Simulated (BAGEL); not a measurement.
**P2H4 (diphosphine) at HF/6-31G(d) (density fitting with qzvpp-jkfit, spherical functions)**

Aim: the energy change on altering one bond length of P2H4 (diphosphine) at HF/6-31G* (density fitting with qzvpp-jkfit, spherical functions), from 2 runs. 

Program for the calculation: BAGEL 1.2.2.

12 further runs of the same task are left out: 12 set aside as unsound or not needed.

## 1. Starting point

The species is P2H4 (6 atoms), meant as a singlet with charge 0. As SMILES, `PP`. The coordinates come from a PBE0-D4/def2-TZVP relaxation. This is one conformer, not always the lowest.

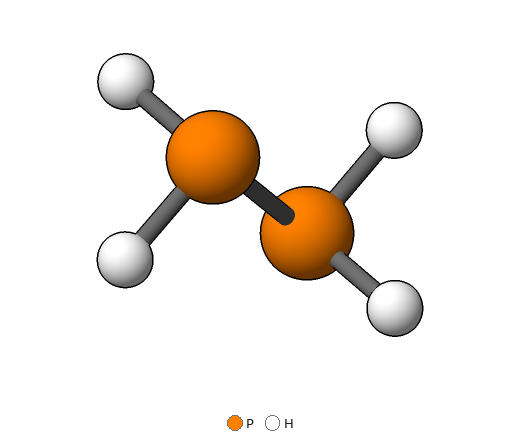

The structure, seen from a chosen angle (phosphorus orange, hydrogen white).

## 2. The energy at HF/6-31G(d) (density fitting with qzvpp-jkfit, spherical functions)

Contents of calc.json:

```json
{ "bagel" : [

{
  "title" : "molecule",
  "basis" : "6-31gs.json",
  "df_basis" : "qzvpp-jkfit",
  "angstrom" : "true",
  "geometry" : [
    { "atom" : "P", "xyz" : [    0.365100,   -1.048800,   -0.082300 ] },
    { "atom" : "P", "xyz" : [   -0.365200,    1.049100,    0.078100 ] },
    { "atom" : "H", "xyz" : [   -0.497000,   -1.521600,    0.945000 ] },
    { "atom" : "H", "xyz" : [   -0.572100,   -1.392900,   -1.094900 ] },
    { "atom" : "H", "xyz" : [    0.502800,    1.524600,   -0.942900 ] },
    { "atom" : "H", "xyz" : [    0.566400,    1.389600,    1.097000 ] }
  ]
},
{ "title" : "hf" },
{ "title" : "print", "file" : "orbitals.molden", "orbitals" : "true" }

]}
```

The basis set 6-31G* is read from a file made from the Basis Set Exchange's data (not shown).

On the command line:

```console
BAGEL_NUM_THREADS=1 BAGEL calc.json > calc.out
```

The program printed:

```text
* using 1 threads per process

  ===============================================================
  ===============================================================

  *** Geometry ***

  { "atom" : "P", "xyz" : [      0.689939,     -1.981945,     -0.155524 ] },
  { "atom" : "P", "xyz" : [     -0.690128,      1.982512,      0.147588 ] },
  { "atom" : "H", "xyz" : [     -0.939194,     -2.875407,      1.785791 ] },
  { "atom" : "H", "xyz" : [     -1.081112,     -2.632200,     -2.069061 ] },
  { "atom" : "H", "xyz" : [      0.950154,      2.881076,     -1.781823 ] },
  { "atom" : "H", "xyz" : [      1.070341,      2.625963,      2.073030 ] },

  Number of auxiliary basis functions:      328

  Since a DF basis is specified, we compute 2- and 3-index integrals:
    o Being stored without compression. Storage requirement is 0.005 GB

  Number of basis functions:       44
  Number of electrons      :       34

    * METHOD: MOLECULE                             0.06

  *** RHF ***

  === Nuclear Repulsion ===
    88.6190539331

      * DIIS with orbital gradients will be used.

  === RHF iteration (6-31gs.json) ===
      0       -683.71153687          0.01086014           0.01
      1       -683.74242736          0.00293226           0.01
      2       -683.74573404          0.00056063           0.01
      3       -683.74591163          0.00013365           0.01
      4       -683.74592190          0.00003661           0.01
      5       -683.74592283          0.00000709           0.01
      6       -683.74592286          0.00000106           0.01
      7       -683.74592286          0.00000021           0.01
      8       -683.74592286          0.00000004           0.01
      9       -683.74592286          0.00000001           0.01
     10       -683.74592286          0.00000000           0.01
    * SCF iteration converged.

    * Permanent dipole moment:
           (   -0.000090,     0.000046,    -0.001369) a.u.

    * METHOD: HF                                   0.14

    * METHOD: PRINT                                0.00

  ===============================================================
```

Run time: 0.5 s. Hardware: 1 thread of Intel Xeon 6975P-C (Granite Rapids), shared host; peak memory 0.078 GiB.

## 3. The distorted shape at the same level

Contents of hf.json:

```json
{ "bagel": [

{
  "title": "molecule",
  "basis": "6-31gs.json",
  "df_basis": "qzvpp-jkfit",
  "angstrom": true,
  "geometry": [
    { "atom": "P", "xyz": [       0.505674,      -0.997187,       0.069583 ] },
    { "atom": "P", "xyz": [      -0.224626,       1.100713,       0.229983 ] },
    { "atom": "H", "xyz": [      -0.356426,      -1.469987,       1.096883 ] },
    { "atom": "H", "xyz": [      -0.572100,      -1.392900,      -1.094900 ] },
    { "atom": "H", "xyz": [       0.643374,       1.576213,      -0.791017 ] },
    { "atom": "H", "xyz": [       0.706974,       1.441213,       1.248883 ] }
  ]
},

{ "title": "hf" },

{ "title": "print", "file": "orbitals.molden", "orbitals": true }

]}
```

The basis set 6-31G* is read from a file made from the Basis Set Exchange's data (not shown).

On the command line:

```console
BAGEL_NUM_THREADS=1 BAGEL hf.json > hf.out
```

The program printed:

```text
* using 1 threads per process

  ===============================================================
  ===============================================================

  *** Geometry ***

  { "atom" : "P", "xyz" : [      0.955585,     -1.884410,      0.131493 ] },
  { "atom" : "P", "xyz" : [     -0.424482,      2.080046,      0.434605 ] },
  { "atom" : "H", "xyz" : [     -0.673548,     -2.777873,      2.072808 ] },
  { "atom" : "H", "xyz" : [     -1.081112,     -2.632200,     -2.069061 ] },
  { "atom" : "H", "xyz" : [      1.215801,      2.978611,     -1.494805 ] },
  { "atom" : "H", "xyz" : [      1.335987,      2.723498,      2.360047 ] },

  Number of auxiliary basis functions:      328

  Since a DF basis is specified, we compute 2- and 3-index integrals:
    o Being stored without compression. Storage requirement is 0.005 GB

  Number of basis functions:       44
  Number of electrons      :       34

    * METHOD: MOLECULE                             0.08

  *** RHF ***

  === Nuclear Repulsion ===
    87.7288254208

      * DIIS with orbital gradients will be used.

  === RHF iteration (6-31gs.json) ===
      0       -683.69627528          0.01058874           0.01
      1       -683.72632062          0.00287419           0.01
      2       -683.72961839          0.00057546           0.01
      3       -683.72981019          0.00014727           0.01
      4       -683.72982309          0.00004285           0.01
      5       -683.72982448          0.00000869           0.01
      6       -683.72982454          0.00000183           0.01
      7       -683.72982455          0.00000055           0.01
      8       -683.72982455          0.00000016           0.01
      9       -683.72982455          0.00000004           0.01
     10       -683.72982455          0.00000001           0.01
    * SCF iteration converged.

    * Permanent dipole moment:
           (   -0.073488,    -0.061301,    -0.109610) a.u.

    * METHOD: HF                                   0.13

    * METHOD: PRINT                                0.00

  ===============================================================
```

It took 0.54 s on 1 thread of Intel Xeon 6975P-C (Granite Rapids), shared host; peak memory 0.078 GiB.

## 4. What came out

Level: HF/6-31G* (density fitting with qzvpp-jkfit, spherical functions).

```
                                                         quantity          value
                                        first shape: total energy  -683.74592 Eh
                                       first shape: dipole moment         0.00 D
                                         first shape: HOMO energy       -9.30 eV
                                         first shape: LUMO energy        3.26 eV
                                       first shape: HOMO–LUMO gap       12.56 eV
                                    distorted shape: total energy  -683.72982 Eh
                                   distorted shape: dipole moment         0.37 D
                                     distorted shape: HOMO energy       -9.36 eV
                                     distorted shape: LUMO energy        3.23 eV
                                   distorted shape: HOMO–LUMO gap       12.59 eV
energy change with the P1–H4 bond stretched from 1.422 to 1.635 Å       0.438 eV
```

With the P1–H4 bond stretched from 1.422 to 1.635 Å the energy rises by 0.44 eV (10.1 kcal/mol). The first shape isn't relaxed at this level, so the change isn't measured from a minimum.
